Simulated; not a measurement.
**Geometry relaxation of PtC$_{2}$**

- system: PtC$_{2}$ (6 atoms in the cell)
- method: DFT, PBE, dispersion d3bjatm, plane waves, PAW

The structure was made by swapping elements on the sites of another compound; it need not be a known phase. The run did not end well. Figures and captions count atoms from 1; the log counts them from 0 in places.

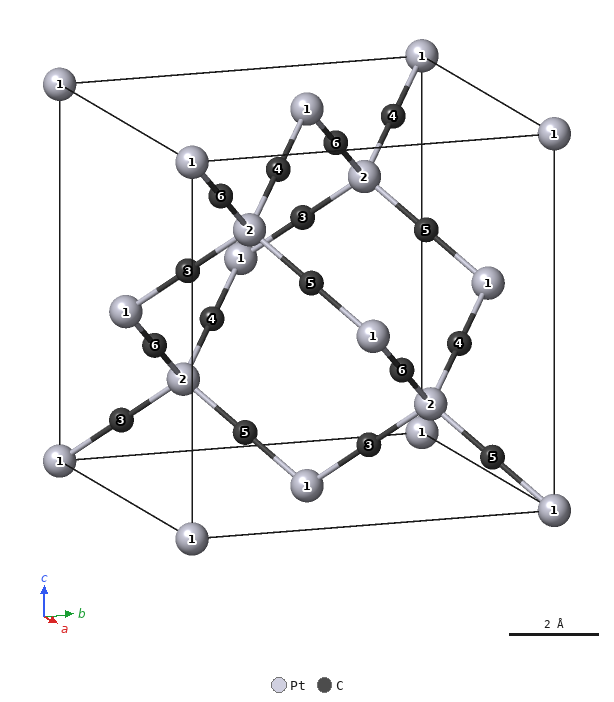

Fig. 1: The starting structure (ball-and-stick view of the cell 4 times as large as that of the calculation, set on its symmetry axes, seen slightly off an axis; atoms are numbered from 1 in the order of the input).

### What the run reported

| quantity | value |
| --- | --- |
| outcome | stopped at the time limit |
| space group (tolerance 0.01 Å) | Fd-3m (227) |
| hardware | 1 thread of Intel Xeon (Granite Rapids), 192 GiB of memory available, shared host |
| wall time | 75 s |
| peak memory | 1.2 GiB |

### What went wrong

Settings chosen away from the usual ones: scf.lower_state_search set to off; hamiltonian.dispersion set to d3bjatm; crystal.symmetry set to {"detect": false}. The run was cut off by its time limit, so the output is incomplete.

### Input
```yaml
crystal:
  lattice:
    - [0.0, 4.3682678676, 4.3682678676]
    - [4.3682678676, 0.0, 4.3682678676]
    - [4.3682678676, 4.3682678676, 0.0]
  atoms:
    - { symbol: Pt, position: [0.0, 0.0, 0.0] }
    - { symbol: Pt, position: [0.25, 0.25, 0.25] }
    - { symbol: C, position: [0.125, 0.125, 0.125] }
    - { symbol: C, position: [0.625, 0.125, 0.125] }
    - { symbol: C, position: [0.125, 0.125, 0.625] }
    - { symbol: C, position: [0.125, 0.625, 0.125] }
  symmetry: { detect: false }
basis:
  ecutwfc: 420
kpoints:
  mp_grid: { grid: [8, 8, 8] }
hamiltonian:
  xc: pbe
  dispersion: d3bjatm
scf:
  occupations: { method: gaussian, width: 0.1 }
  lower_state_search: "off"
output:
  forces: true
  eigenvalues: true
  stress: true
relax:
  adjacent_minimum: "off"
  f_tol: 0.01
  max_steps: 80
  cell: { stress_tol: 0.05 }
```

Command:
```bash
dft run input.yaml --threads 1 --pin off --max-ram 2560MiB --backend cpu --events-out ev --progress --plain --runs-dir out
```

### Output
```
the start keeps a symmetry that the run doesn't impose, so 6 atoms are moved at random by 1.00e-2 Å, to let the relaxation leave a saddle point. relax.escape_saddle: false keeps them in place
Engine: dft, x86_64-unknown-linux-gnu
Pseudopotentials: kind: paw
Pseudopotential: Pt, paw, valence charge 18, recommended cutoff 420 eV (normal), Pt.paw
Pseudopotential: C, paw, valence charge 4, recommended cutoff 420 eV (normal), C.paw
Functional definition: PBE
  parameter kappa = 0.804
  parameter beta = 0.06672455060314922
  exchange = pbe_x(kappa = kappa, mu = beta*pi^2/3)
  correlation = pbe_c(beta = beta)
Crystal: 6 atoms, lattice volume = 166.709 Å³
Basis set: ecut = 420 eV, 3287 PW (Γ), exchange–correlation on 90×90×90 points (8 copies of the dense FFT grid, shifted against one another)
Bands: 32, of which v1, the nominal top of the filled ones, is band 26 counted from 1 (25 counted from 0)
Symmetry: 1 space group operations
k-points: 260 of 512 (time reversal used)
Non-local potential: Pt, projectors of the file, l = 0: 3, l = 1: 2, l = 2: 2, l = 3: 1
Non-local potential: C, projectors of the file, l = 0: 2, l = 1: 2, l = 2: 1
PAW form: soft (Blöchl's): semilocal exchange-correlation on the pseudo side does not see the compensation charge
PAW one-centre angular grid: Pt, 590 points (default); XC on 64 Gauss nodes
PAW one-centre angular grid: C, 110 points (default); XC on 64 Gauss nodes
Initial density: superposition of atomic densities (neutral atoms: chi_scale 0, normalization atom), corrected by the library's trained network
Initial wavefunctions: pseudopotential atomic-orbital guess
Functional: x = pbe(κ = 0.804, μ = 0.2195149727645171), c = pbe(β = 0.06672455060314922)
SCF iter   1: F=—  HF=-26038.033180 eV  |F-HF|=—  |Δ(HF+E_count)|=         —  Δρ=1.23e-2  dr2=2.77e-1  ethr=1.77e-3  ⟨swp⟩=5.1  Hψ=33037  notcnv=0
preconditioner: auto → LDOS  [metal: Δε(μ)=0.001 eV  Ē_g=7.938 eV  σ=0.100 eV  W_gap=0.00  n_scr=26 (ndim 8)  ℏωp=17.3 eV  f_vac=0.404  D(μ)=3.82/eV (n_scr^D=26)  β→1.0]
SCF iter   2: F=—  HF=-26037.993464 eV  |F-HF|=—  |Δ(HF+E_count)|=   3.97e-2  Δρ=4.27e-3  dr2=3.68e-2  ethr=5.33e-4  ⟨swp⟩=2.0  Hψ=15088  notcnv=0  defer=245
SCF iter   3: F=—  HF=-26037.994221 eV  |F-HF|=—  |Δ(HF+E_count)|=   7.57e-4  Δρ=3.00e-3  dr2=1.88e-2  ethr=7.08e-5  ⟨swp⟩=2.0  Hψ=14076  notcnv=0  defer=245
SCF iter   4: F=—  HF=-26037.991900 eV  |F-HF|=—  |Δ(HF+E_count)|=   2.32e-3  Δρ=1.16e-3  dr2=2.91e-3  ethr=3.62e-5  ⟨swp⟩=1.0  Hψ=8082  notcnv=0  defer=245
SCF iter   5: F=—  HF=-26037.991466 eV  |F-HF|=—  |Δ(HF+E_count)|=   4.33e-4  Δρ=2.85e-4  dr2=1.74e-4  ethr=5.60e-6  ⟨swp⟩=2.0  Hψ=10071  notcnv=0  defer=245
SCF iter   6: F=—  HF=-26037.991444 eV  |F-HF|=—  |Δ(HF+E_count)|=   2.19e-5  Δρ=5.15e-5  dr2=5.16e-6  ethr=3.34e-7  ⟨swp⟩=2.4  Hψ=12328  notcnv=0  defer=245
SCF iter   7: F=—  HF=-26037.991576 eV  |F-HF|=—  |Δ(HF+E_count)|=   1.32e-4  Δρ=8.55e-6  dr2=1.16e-7  ethr=9.92e-9  ⟨swp⟩=2.0  Hψ=12549  notcnv=0  defer=245
SCF iter   8: F=-26037.991576 eV  HF=-26037.991576 eV  |F-HF|=2.02e-9  |Δ(HF+E_count)|=   1.32e-9  Δρ=1.81e-6  dr2=4.28e-9  ethr=1.92e-10  ⟨swp⟩=7.8  Hψ=31689  notcnv=0
SCF 1 converged in 8 iterations: F = -26037.991576 eV  dr2 = 4.28e-9
  greatest PAW one-centre occupation: 1.000 electrons in one spin orbital (limit 2), on the Pt atom at site 1 (counted from 0), in its partial waves of l = 0
relax step   1: F+E_penalty+E_count = -26037.99157648 eV  Δ(F+E_penalty+E_count) = +0.000e0 eV  max|allowed force component| = 3.504e-1 eV/Å  Δτ_max = 0.0000 Å  P = -0.817 GPa  Ω = 166.709 Å³  (8 SCF iters, dr2 threshold 1.00e-7 eV, accepted)
Crystal: 6 atoms, lattice volume = 165.392 Å³
Basis set: ecut = 420 eV, 3265 PW (Γ), exchange–correlation on 90×90×90 points (8 copies of the dense FFT grid, shifted against one another)
Initial density: handed on by an earlier stage of this run
Initial wavefunctions: those handed on with the density
iter 1 solved again at ethr=2.43e-5 eV; its pass at ethr=3.10e-3 eV (dr2=1.26e-2 eV) is discarded
SCF iter   1: F=—  HF=-26038.002671 eV  |F-HF|=—  |Δ(HF+E_count)|=         —  Δρ=2.50e-3  dr2=1.32e-2  ethr=2.43e-5  ⟨swp⟩=2.0  Hψ=36516  notcnv=0
```

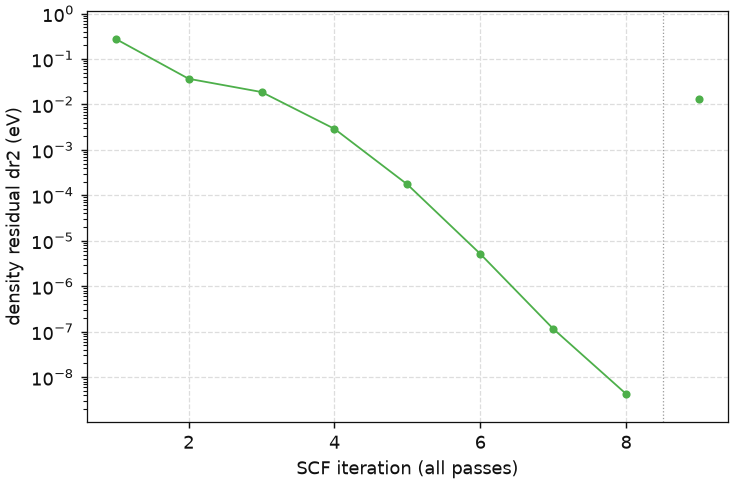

Fig. 2: Convergence of the self-consistent field: density residual dr2 against the SCF iteration. Dotted lines part the SCF passes that the log prints in full.

```
preconditioner: auto → LDOS  [metal: Δε(μ)=0.013 eV  Ē_g=7.939 eV  σ=0.100 eV  W_gap=0.07  n_scr=26 (ndim 8)  ℏωp=17.3 eV  f_vac=0.395  D(μ)=5.23/eV (n_scr^D=50)  β→1.0]
Step cancelled. What follows is not a result of the run: it is the report of the last solve that finished, which converged after 8 SCF iterations.
Free energy (F): -26037.991576 eV
Harris-Foulkes:  -26037.991576 eV  (|F-HF|=2.02e-9)
Internal energy: -26037.966054 eV  (E = F + TS)
E sigma→0 (E₀):  -26037.978815 eV
Entropy (-TS):   -0.025523 eV (-4.254 meV/atom)
Fermi energy:    3.048056 eV
--- Per-component energies (eV) ---
  E_band       = -1149.028493
  E_kinetic    = 1590.746963
  E_local      = -8834.336143  (includes V_loc(G=0)·N_el)
  E_nonlocal   = 497.755931
  E_hartree    = 3509.608142
  E_xc         = -704.734387
  E_vxc        = -828.543668  (∫ρ·V_xc dr)
  E_paw        = -19296.624185  (= ΣΔE_a)
  E_vpaw       = -593.866275  (= ΣTr[D̂ρ^β])
  E_aug_tail   = 0.000406  (compensation charges beyond the density's cutoff)
  E_ewald      = -2799.607896
  E_disp       = -0.774884  (pairwise vdW)
  E_smearing   = -0.025523  (= −TS)
  E_closure    = -0.000000  (closes the sum)
  Σ components = -26037.991576   (vs F -26037.991576, Δ=0.00e0)
--- Forces (eV/Å), atoms counted from 1 ---
  atom   1  Pt    -0.05438035     0.35039432     0.08454412
  atom   2  Pt    -0.07569061    -0.18040337    -0.10376545
  atom   3  C     -0.03378234     0.02805598    -0.01635651
  atom   4  C      0.07463047    -0.07695662    -0.12512133
  atom   5  C     -0.05058505     0.02010098    -0.00119102
  atom   6  C      0.13980876    -0.14122909     0.16187264
  max |Σ_I F_I| component: 3.78e-5 eV/Å
--- Stress (GPa, compression-positive) ---
       -0.813741      -0.164270      -0.463563
       -0.164270      -0.821457      -0.020187
       -0.463563      -0.020187      -0.815057
  P = ⅓ Tr σ = -0.8168 GPa (-8.168 kbar)
--- Band table (eV; the first three rows and the last of 260) ---
  k-point 0: bands = ["-98.3294", "-98.3192", "-52.5137", "-52.5059", "-52.5021", "-52.4930", "-52.4888", "-52.4669", "-9.5925", "-8.3797", "-8.3599", "-8.3372", "-4.8735", "-4.8514", "-4.8215", "-4.1203", "-3.8119", "-3.8100", "-2.0469", "-2.0457", "0.1695", "0.1781", "0.1930", "0.2317", "0.2371", "0.2410", "2.9988", "3.0070", "3.0144", "5.1167", "5.1191", "6.9347"]
  k-point 1: bands = ["-98.3294", "-98.3192", "-52.5136", "-52.5059", "-52.5021", "-52.4930", "-52.4888", "-52.4669", "-9.5606", "-8.4110", "-8.3680", "-8.3378", "-4.8599", "-4.8332", "-4.8111", "-4.1528", "-3.7806", "-3.7795", "-2.1324", "-2.1289", "-0.3877", "-0.0978", "-0.0944", "0.5343", "0.5467", "0.9628", "3.0112", "3.1070", "3.1127", "5.0749", "5.0783", "7.0523"]
  k-point 2: bands = ["-98.3294", "-98.3192", "-52.5136", "-52.5059", "-52.5021", "-52.4930", "-52.4888", "-52.4669", "-9.4730", "-8.5155", "-8.3700", "-8.3381", "-4.8315", "-4.7946", "-4.7677", "-4.2425", "-3.6897", "-3.6851", "-2.3552", "-2.3491", "-0.8137", "-0.3083", "-0.2982", "0.8081", "0.8178", "1.8378", "3.0137", "3.4044", "3.4142", "4.9352", "4.9493", "6.6077"]
  k-point 259: bands = ["-98.3294", "-98.3192", "-52.5136", "-52.5059", "-52.5021", "-52.4930", "-52.4888", "-52.4669", "-9.3231", "-8.6593", "-8.3795", "-8.3572", "-4.8146", "-4.7969", "-4.5372", "-4.4898", "-3.4775", "-3.4643", "-2.7290", "-2.7232", "-1.1455", "-0.4356", "-0.4237", "1.0103", "1.0111", "3.0063", "3.3366", "4.2055", "4.2225", "4.3553", "4.3866", "4.9301"]
End of that report.
Error: SIGTERM received: cancelled by the caller after 1 completed SCF iterations
```
